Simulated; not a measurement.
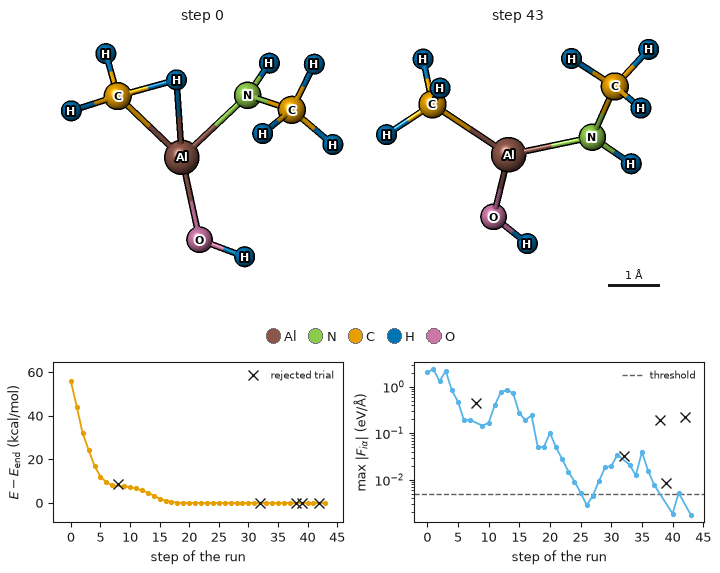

First and last geometry of a relaxation of C₂H₈AlNO (started from a transition state, displaced along its imaginary mode), with the history of the run. A ball-and-stick model, seen at a tilt.

All numbers below come from an electronic-structure code, RKS PBE0-D4/def2-TZVP.

Input file:
```yaml
crystal:
  periodic: [false, false, false]
  atoms:
    - {symbol: Al, position_ang: [-1.059470, 0.605452, -0.140778]}
    - {symbol: N, position_ang: [0.524743, -0.210781, -0.672283]}
    - {symbol: C, position_ang: [0.915747, -1.470230, -0.067098]}
    - {symbol: C, position_ang: [-0.010022, 1.920606, 0.693710]}
    - {symbol: H, position_ang: [0.675212, 0.928031, 0.340867]}
    - {symbol: O, position_ang: [-2.556710, -0.204914, -0.150608]}
    - {symbol: H, position_ang: [0.928235, -0.101073, -1.592547]}
    - {symbol: H, position_ang: [0.388257, -2.335848, -0.489016]}
    - {symbol: H, position_ang: [1.992399, -1.657396, -0.152528]}
    - {symbol: H, position_ang: [0.688901, -1.446597, 1.009206]}
    - {symbol: H, position_ang: [-0.268560, 2.402600, 1.651788]}
    - {symbol: H, position_ang: [0.419106, 2.680627, 0.024427]}
    - {symbol: H, position_ang: [-2.637839, -1.110278, -0.455241]}
basis:
  gaussian: {orbitals: def2-TZVP}
hamiltonian: {xc: pbe0, dispersion: d4}
relax: {f_tol: 0.005, max_steps: 200}
```

Command:
```bash
dft run in.yaml --threads 8 --pin off --events-out ev --progress --plain --max-ram 19148MiB
```

> Read the history and describe the run.

It converged. After 38 accepted moves (43 points after the start) the energy has fallen by 55.9 kcal/mol. Largest force component: 2 eV/Å at the start, 0.0017 eV/Å at the end. The line search rejected the trial steps at points 8, 32, 38, 39, 42 of the run, counted from 0. The forces were under the threshold at step 26 (counted from 0), but the run went on from there. The atom that moves furthest after the best rigid fit is H7 (2.25 Å). By element the largest moves are H 2.25 Å, N 1.04 Å, O 0.90 Å, C 0.49 Å, Al 0.29 Å. Among the contacts that change: N2–H5 1.532 → 3.402 Å, Al1–H5 1.829 → 2.566 Å, C4–H5 1.257 → 1.093 Å, Al1–N2 1.860 → 1.773 Å. Bond angles that change, for instance: Al1–C4–H5 68.1° → 112.4°, N2–Al1–C4 87.6° → 121.8°, H5–C4–H11 135.8° → 108.0°. Among other motions, groups turn about N2–C3 by about 25°.

Time and hardware: the PBE0-D4/def2-TZVP run behind this (13 atoms in its input) took 80 s on 8 threads of virtual AMD Turin. The host was shared with other jobs. The program was a development build.
